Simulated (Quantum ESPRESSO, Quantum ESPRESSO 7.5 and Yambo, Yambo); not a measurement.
**BP (honeycomb monolayer): G0W0 on several meshes in Yambo**

How does the mesh move the gap of BP (honeycomb monolayer)?

Method: PBE and many-body steps on it, plane waves, in Quantum ESPRESSO 7.5 and Yambo 5.3.0.

**1. Set-up**

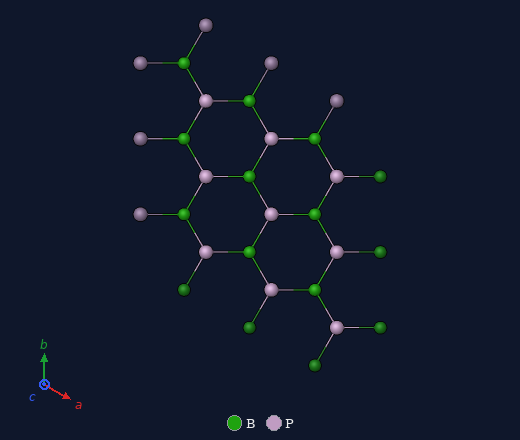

Start, viewed from above; boron green, phosphorus pink. 3×3×1 cells are drawn. Some periodic images of atoms are drawn too.

The cell holds 2 atoms: 1 B and 1 P. Its edges and angles: a = 3.213 Å, b = 3.213 Å, c = 14.000 Å, α = 90.0°, β = 90.0°, γ = 120.0°. Vacuum lies along c.

Coordinates:

```cif
data_structure
_symmetry_space_group_name_H-M 'P 1'
_symmetry_Int_Tables_number 1
_cell_length_a 3.2130
_cell_length_b 3.2130
_cell_length_c 14.0000
_cell_angle_alpha 90.000
_cell_angle_beta 90.000
_cell_angle_gamma 120.000
_cell_volume 125.16
loop_
_atom_site_label
_atom_site_type_symbol
_atom_site_fract_x
_atom_site_fract_y
_atom_site_fract_z
_atom_site_occupancy
B1 B 0.33333 0.66667 0.50000 1
P2 P 0.66667 0.33333 0.50000 1
```

The structure was relaxed with PBE. The runs that relaxed it are not among those shown.

**2. Empty states on the mesh, 12×12×1 mesh, 170 bands**

This step: Quantum ESPRESSO 7.5; DFT, PBE, plane waves, norm-conserving pseudopotentials.

The sums over transitions need many empty states on a uniform mesh; this step solves for them.

Contents of pw.in:

```
&control
  calculation = 'nscf'
  prefix = 'x'
  outdir = 'o'
  pseudo_dir = 'pseudo'
/
&system
  ibrav = 0
  nat = 2
  ntyp = 2
  ecutwfc = 68.0
  nbnd = 170
  force_symmorphic = .true.
/
&electrons
  conv_thr = 1e-9
  electron_maxstep = 80
  diago_full_acc = .true.
  diago_thr_init = 5e-6
/
ATOMIC_SPECIES
  B 10.81 B.upf
  P 30.974 P.upf
CELL_PARAMETERS angstrom
  3.2129855102 -0.0000000000 0.0000000000
  -1.6064927551 2.7825270738 0.0000000000
  0.0000000000 0.0000000000 14.0000000000
ATOMIC_POSITIONS crystal
  B 0.3333333333 0.6666666667 0.5000000000
  P 0.6666666667 0.3333333333 0.5000000000
K_POINTS automatic
  12 12 1 0 0 0
```

Started as:

```
OMP_NUM_THREADS=1 mpirun -n 4 pw.x -nk 4 -in pw.in > pw.out
```

What it wrote:

```text
Program PWSCF v.7.5 starts

     This program is part of the open-source Quantum ESPRESSO suite
     for quantum simulation of materials; please cite
         "P. Giannozzi et al., J. Phys.:Condens. Matter 21 395502 (2009);
         "P. Giannozzi et al., J. Phys.:Condens. Matter 29 465901 (2017);
         "P. Giannozzi et al., J. Chem. Phys. 152 154105 (2020);
     in publications or presentations arising from this work. More details at

     Atomic positions and unit cell read from directory:
     o/x.save/

     Message from routine setup:
[...]
k = 0.0000 0.1925 0.0000 (  7968 PWs)   bands (ev):

[...]
34.5393  35.2518  35.7065  35.8499  36.7929  36.8315  37.7640  38.5650
     [... 10 further rows ...]
    67.0693  67.1713  67.4561  67.8420  68.2705  68.2724  68.6397  69.0926
    69.1103  69.1436

          k = 0.0000 0.2887 0.0000 (  8002 PWs)   bands (ev):

     [... further k-points ...]

     highest occupied, lowest unoccupied level (ev):    -2.4907   -1.5921

     XML data file, pseudopotentials, collected wavefunctions

=------------------------------------------------------------------------------=
   JOB DONE.
=------------------------------------------------------------------------------=
```

It took 57 s on 4 MPI ranks of Arm Neoverse V1, shared host; peak memory 0.68 GiB.

Numbers from this step:

| Property | Result |
| --- | --- |
| gap | 0.8986 eV |
| k of the valence top | 0.3333, 0.3333, 0 |
| k of the conduction bottom | 0.3333, 0.3333, 0 |
| least direct gap | 0.8986 eV |
| k points computed | 19 |
| lowest point of the top converged band, above the valence top | 68.7837 eV |

On this mesh the gap is 0.899 eV.

The density comes from a self-consistent run that is not shown.

**3. Conversion and set-up**

This step: Yambo 5.3.0; conversion and set-up on PBE, plane waves, norm-conserving pseudopotentials.

The states are converted to the many-body program's format and the q mesh is built.

Started as:

```
(cd o/x.save; p2y > p2y.log; mv SAVE ../..); yambo > setup.log
```

What it wrote:

```text
 Yambo, version 5.3.0

 [02] CORE Variables Setup
 =========================

  [02.01] Unit cells
  ==================

  Cell kind             :  HCP
  Atoms in the cell     :  B  P
  number of B  atoms    :  1
  number of P  atoms    :  1

  List of atomic masses
  Mass of B     :  10.81000
  Mass of P     :  30.97400

  List of atomic coordinates    : [cc]
  B1       : -0.30358E-09   3.5055       13.228      order 1
  P1       :   3.03583   1.75274  13.22808  order 2

  Alat factors          :   6.07166   5.25821  26.45617 [a.u.]
  Direct lattice volume :  844.6423 [a.u.]
[...]
rlu = crystal or reduced units; cc = cartesian coordinates; iku = interal k-units

 Q [ 1]         [rlu]:  0.000000  0.000000  0.000000
 Q [ 2]         [rlu]: -0.62780E-18  0.83333E-01   0.0000
 Q [ 3]         [rlu]: -0.12556E-17  0.16667       0.0000
[...]
Q [ 8]         [rlu]:  0.083333  0.083333  0.000000
 Q [ 9]         [rlu]:  0.083333  0.166667  0.000000
 Q [10]         [rlu]:  0.083333  0.250000  0.000000
     [... 7 further rows ...]
 Q [18]         [rlu]:  0.250000  0.333333  0.000000
 Q [19]         [rlu]:  0.333333  0.333333  0.000000

  [03.01] X indexes
  =================

   [03.01.01] Sigma indexes
   ========================

 [06] Game Over & Game summary
```

**4. 12×12×1**

G0W0 replaces the xc potential by the self-energy, built once from these orbitals. Only a window of levels is corrected, while the sums run over the empty bands that the input names.

This step: G0W0 on PBE, plane waves, norm-conserving pseudopotentials.

Contents of gw2.in:

```
HF_and_locXC
gw0
dyson
ppa
em1d
rim_cut
rim_w
RandQpts= 3000000
RandGvec= 100 RL
CUTGeo= "slab z"
RandGvecW= 9 RL
EXXRLvcs= 68 Ry
VXCRLvcs= 272 Ry
Chimod= "HARTREE"
% BndsRnXp
 1 | 81 |
%
NGsBlkXp= 9.5 Ry
% LongDrXp
 1 | 1 | 0 |
%
% GbndRnge
 1 | 81 |
%
DysSolver= "n"
ExtendOut
PPAPntXp= 27.21138 eV
% QPkrange
 19 | 19 | 3 | 6 |
 1 | 1 | 3 | 6 |
%
```

Started as:

```
OMP_NUM_THREADS=1 mpirun -n 4 yambo -F gw2.in -J gw2 -C gw2 > gw2.log
```

What it wrote:

```text
 Yambo, version 5.3.0

 [02] CORE Variables Setup
 =========================

  [... cell, symmetries and grids as in the set-up ...]

  [02.05] Energies & Occupations
  ==============================

  [X] === General ===
  [X] Electronic Temperature                        :  0.000000  0.000000 [eV K]
  [X] Bosonic    Temperature                        :  0.000000  0.000000 [eV K]
  [X] Finite Temperature mode                       : no
  [X] El. density                                   :  0.63917E+23 [cm-3]
  [X] Fermi Level                                   : -2.490659 [eV]

  [X] === Gaps and Widths ===
  [X] Conduction Band Min                           :  0.898579 [eV]
  [X] Valence Band Max                              :  0.000000 [eV]
  [X] Filled Bands                                  :   4
  [X] Empty Bands                                   :    5  170
  [X] Direct Gap                                    :  0.898579 [eV]
  [X] Direct Gap localized at k                     :  19
  [X] Indirect Gap                                  :  0.898579 [eV]
  [X] Indirect Gap between kpts                     :  19  19
  [X] Last valence band width                       :  2.917401 [eV]
  [X] 1st conduction band width                     :  3.651641 [eV]

 [03] Transferred momenta grid and indexing
 ==========================================

 IBZ Q-points                                      :  19
 BZ  Q-points                                      :  144

 K/Q-points units:
 rlu = crystal or reduced units; cc = cartesian coordinates; iku = interal k-units

 Q [ 1]         [rlu]:  0.000000  0.000000  0.000000
 Q [ 2]         [rlu]: -0.62780E-18  0.83333E-01   0.0000
 Q [ 3]         [rlu]: -0.12556E-17  0.16667       0.0000
 Q [ 4]         [rlu]: -0.18834E-17  0.25000       0.0000
 Q [ 5]         [rlu]: -0.25112E-17  0.33333       0.0000
 Q [ 6]         [rlu]: -0.31390E-17  0.41667       0.0000
 Q [ 7]         [rlu]:  0.37668E-17 -0.50000       0.0000
 Q [ 8]         [rlu]:  0.083333  0.083333  0.000000
 Q [ 9]         [rlu]:  0.083333  0.166667  0.000000
 Q [10]         [rlu]:  0.083333  0.250000  0.000000
     [... 7 further rows ...]
 Q [18]         [rlu]:  0.250000  0.333333  0.000000
 Q [19]         [rlu]:  0.333333  0.333333  0.000000

 [04] Coloumb potential Random Integration (RIM)
 ===============================================

 Performing RIM of v_slab

  [04.01] RIM initialization
  ==========================

  * Diagonal components only detected *

  8 x (sBL volume)        :  0.016315 [a.u.]
  sBZ random points       :  3000000
  Points outside the sBZ  :  24001124
  RL volume               :  0.293675 [a.u.]
  Integrated volume       :  0.293661 [a.u.]

  [04.02] RIM integrals
  =====================

  Gamma point sphere radius             :  0.023381 [a.u.]
  Points outside the sphere             :  2398760
  [Int_sBZ(q=0) 1/q^2]*(Vol_sBZ)^(-1/3) =:  6.912708
                                 should be <:  7.795600

  Summary of Coulomb integrals for non-metallic bands |Q|[au] RIM/Bare

  Q [1] 0.100000E-4 0.886745 * Q [2] 0.099577 0.785437
  Q [8] 0.172473 0.925976 * Q [3] 0.199155 0.951578
  Q [9] 0.263457 0.985185 * Q [4] 0.298732 0.993833
  Q [13] 0.344946 0.999913 * Q [10] 0.359031 1.000986
  Q [5] 0.398309 1.002882 * Q [14] 0.434047 1.003669
  Q [11] 0.456321 1.003866 * Q [6] 0.497887 1.003917
  Q [17] 0.517419 1.003867 * Q [15] 0.526914 1.003811
  Q [12] 0.554423 1.003640 * Q [7] 0.597464 1.003522
  Q [18] 0.605705 1.003277 * Q [16] 0.621860 1.003148
  Q [19] 0.689892 1.002667
  Non-periodic chartesian directions : none
  Optical renormalization            :  26.45617 [au]
  Polarizability dimension           : length

 [05] Coloumb potential CutOffslab
 =================================

 Cut directionsZ
 Slab Cutoff:Z
 Symmetry test passed : yes

 [06] Dipoles
 ============

  [06.01] Setup: observables and procedures
  =========================================

 [07] Dynamic Dielectric Matrix (PPA)
 ====================================

[...]
<3|nlXC|3> = -16.45009 -0.11291E-16 <3|lXC|3> = -12.01368  0.27099E-30
 <4|nlXC|4> = -11.73466  0.39986E-17 <4|lXC|4> = -10.93654  0.35403E-16
 <5|nlXC|5> = -7.450331 -0.11739E-17 <5|lXC|5> = -10.58602  0.47204E-16
 <6|nlXC|6> = -3.305105  0.33346E-18 <6|lXC|6> = -7.644392 -0.94408E-16

  [08.01] Hartree-Fock occupations report
  =======================================

  [Hartree-Fock] === General ===
  [Hartree-Fock] Electronic Temperature             :  0.000000  0.000000 [eV K]
  [Hartree-Fock] Bosonic    Temperature             :  0.000000  0.000000 [eV K]
  [Hartree-Fock] Finite Temperature mode            : no
  [Hartree-Fock] El. density                        :  0.63917E+23 [cm-3]
  [Hartree-Fock] Fermi Level                        : -2.490659 [eV]

  [Hartree-Fock] === Gaps and Widths ===
  [Hartree-Fock] Conduction Band Min                :  1.352790 [eV]
  [Hartree-Fock] Valence Band Max                   : -0.491525 [eV]
  [Hartree-Fock] Filled Bands                       :   4
  [Hartree-Fock] Empty Bands                        :    5  170
  [Hartree-Fock] Direct Gap                         :  1.844315 [eV]
  [Hartree-Fock] Direct Gap localized at k          :  18
  [Hartree-Fock] Indirect Gap                       :  1.844315 [eV]
  [Hartree-Fock] Indirect Gap between kpts          :  18  18
  [Hartree-Fock] Last valence band width            :  3.864710 [eV]
  [Hartree-Fock] 1st conduction band width          :  4.911260 [eV]

 [09] Dyson equation: Newton solver
 ==================================

  [09.01] RIM-W interpolation
  ===========================

  [WARNING] RIM-W works only for 2D semiconductors with slab cutoff
  Found compatible q grid: 2D
  q_min[ 1 ]:  0.83333E-01  0.73391E-12   0.0000     [rlu]
   0.083333  0.041667  0.000000 [iku]
  q_min[ 2 ]:  0.62780E-18  0.83333E-01   0.0000     [rlu]
   0.62780E-18  0.83333E-01   0.0000     [iku]
  G-vectors :   9
  G-vectors loaded:   63
  Number of interpolated frequencies:  2

  Evaluating coefficients q = 0
  Evaluating coefficients q = 0

  [09.02] RIM-W integrals
  =======================

  8 x (sBL volume)        :  0.016315 [a.u.]
  sBZ random points       :  3000000
  Points outside the sBZ  :  24001124
  RL volume               :  0.293675 [a.u.]
  Integrated volume       :  0.293661 [a.u.]

  [09.03] RIM integrals
  =====================

  Comparison between head Wc = W - v averages: < Wc > [au] RIM-W/RIM

   < -Wc [Q = 1] > 0.194993E-1 0.292219E-4 * < -Wc [Q = 2] > 0.004502 0.004433
   < -Wc [Q = 3] > 0.001052 0.001038 * < -Wc [Q = 4] > 0.385822E-3 0.382135E-3
   < -Wc [Q = 5] > 0.179865E-3 0.178712E-3 * < -Wc [Q = 6] > 0.973830E-4 0.969364E-4
   < -Wc [Q = 7] > 0.582065E-4 0.579974E-4 * < -Wc [Q = 8] > 0.001462 0.001439
   < -Wc [Q = 9] > 0.529887E-3 0.523897E-3 * < -Wc [Q = 10] > 0.237071E-3 0.235311E-3
   < -Wc [Q = 11] > 0.123911E-3 0.123287E-3 * < -Wc [Q = 12] > 0.720611E-4 0.717923E-4
   < -Wc [Q = 13] > 0.262510E-3 0.260320E-3 * < -Wc [Q = 14] > 0.141492E-3 0.140689E-3
   < -Wc [Q = 15] > 0.830903E-4 0.827680E-4 * < -Wc [Q = 16] > 0.521651E-4 0.520199E-4
   < -Wc [Q = 17] > 0.871932E-4 0.868237E-4 * < -Wc [Q = 18] > 0.562307E-4 0.560675E-4
   < -Wc [Q = 19] > 0.388686E-4 0.387883E-4

  Comparison between head Wc = W - v averages: < Wc > [au] RIM-W/RIM

   < -Wc [G = 1,G`=0] > 0.194993E-1 0.292219E-4 * < -Wc [G = 2,G`=0] >-0.776078E-3  0.00000
   < -Wc [G = 3,G`=0] >-0.776078E-3  0.00000 * < -Wc [G = 4,G`=0] > 0.320197E-4  0.00000
   < -Wc [G = 5,G`=0] > 0.320197E-4  0.00000 * < -Wc [G = 6,G`=0] >-0.131354E-4  0.00000
   < -Wc [G = 7,G`=0] >-0.131354E-4  0.00000 * < -Wc [G = 8,G`=0] >-0.213310E-5  0.00000
   < -Wc [G = 9,G`=0] >-0.213310E-5  0.00000

 [10] G0W0 (W PPA)
 =================

 [  GW  ] Bands range     :    1   81
 [GW/PPA] G damping       :  0.100000 [eV]

 QP @ state[ 1 ] K range:  1  1
 QP @ state[ 1 ] b range:   3   6
 QP @ state[ 2 ] K range:  19  19
 QP @ state[ 2 ] b range:   3   6

  Sc/G bands                                       :    1   81
  Sc/G damping                                     :  0.100000 ev
  Sc bands terminator                              : no
  Sx RL components                                 :   7923

  QP @ state[ 1 ] K range                          :  1  1
  QP @ state[ 1 ] b range                          :   3   6
  QP @ state[ 2 ] K range                          :  19  19
  QP @ state[ 2 ] b range                          :   3   6
  GF energies kind                                 : Perdew, Burke & Ernzerhof(X)+Perdew, Burke & Ernzerhof(C)
  GF WF`s kind                                     : Perdew, Burke & Ernzerhof(X)+Perdew, Burke & Ernzerhof(C)
  Xs energies kind                                 : Perdew, Burke & Ernzerhof(X)+Perdew, Burke & Ernzerhof(C)
  Xs WF`s kind                                     : Perdew, Burke & Ernzerhof(X)+Perdew, Burke & Ernzerhof(C)

 [14] Game Over & Game summary
```

Numbers from this step:

- G0W0 gap on the points computed: 1.929 eV
- starting gap on the mesh: 0.8986 eV
- k of the valence top: 0.3333, 0.3333, 0
- k of the conduction bottom: 0.3333, 0.3333, 0
- least direct G0W0 gap on the computed points: 1.929 eV
- Z at the valence top: 0.7328
- Z at the conduction bottom: 0.7348

The gap on the mesh goes from 0.90 eV to 1.93 eV, a correction of +1.03 eV.

**5. Empty states on the mesh, 6×6×1 mesh, 81 bands**

This step: Quantum ESPRESSO 7.5; DFT, PBE, plane waves, norm-conserving pseudopotentials.

pw.in: that of step 2 with these lines changed.

```diff
@@ -11,3 +11,3 @@
   ecutwfc = 68.0
-  nbnd = 170
+  nbnd = 81
   force_symmorphic = .true.
@@ -31,2 +31,2 @@
 K_POINTS automatic
-  12 12 1 0 0 0
+  6 6 1 0 0 0
```

Started as:

```
OMP_NUM_THREADS=1 mpirun -n 4 pw.x -nk 4 -in pw.in > pw.out
```

What it wrote:

```text
[banner, memory and clock lines left out]
Program PWSCF v.7.5 starts

     Atomic positions and unit cell read from directory:
     o/x.save/

     Message from routine setup:
     using ibrav=0 with symmetry is DISCOURAGED, use correct ibrav instead

     G-vector sticks info

     bravais-lattice index     =            0
     lattice parameter (alat)  =       6.0717  a.u.
     unit-cell volume          =     844.6423 (a.u.)^3
     number of atoms/cell      =            2
     number of atomic types    =            2
     number of electrons       =         8.00
[...]
11.0853  11.1306  15.9255  16.6380  16.6380  17.3054  18.5728  20.0274
[...]
37.3193

          k = 0.0000 0.1925 0.0000 (  7968 PWs)   bands (ev):

[...]
39.0704

          k = 0.0000 0.3849 0.0000 (  7982 PWs)   bands (ev):

[...]
33.8922  33.9569  34.9273  34.9931  35.1575  35.7521  36.0155  36.6863
    36.9911  37.4257  37.6607  38.6283  38.6778  38.9433  39.1029  40.0153
    40.3014

          k = 0.0000-0.5774 0.0000 (  8014 PWs)   bands (ev):

     [... further k-points ...]

     highest occupied, lowest unoccupied level (ev):    -2.4907   -1.5921

     XML data file, pseudopotentials, collected wavefunctions
```

It took 9.6 s on 4 MPI ranks; peak memory 0.46 GiB; 38 s of CPU time.

Numbers from this step:

```yaml
gap: 0.8986 eV
k_of_the_valence_top: 0.3333, 0.3333, 0
k_of_the_conduction_bottom: 0.3333, 0.3333, 0
least_direct_gap: 0.8986 eV
k_points_computed: 7
lowest_point_of_the_top_converged_band_above_the_valence_top: 39.81 eV
```

On this mesh the gap is 0.899 eV.

[end of part 1 of 2]

[Paths, hosts, dates, memory and timing lines, banners, echoed tables and standing remarks are left out of the program output.]

[Logs are printed without paths, hosts, clocks, repeated set-up lines and the standing remarks that a program may print on its own settings, such as how far it seeks lower states.]

[Runs of the session that timed out or met a known fault of the program may be left out.]

[Hosts, paths, dates, database ids (printed as entryN), source tags and the programs' standing remarks are cut or masked in the printed files.]
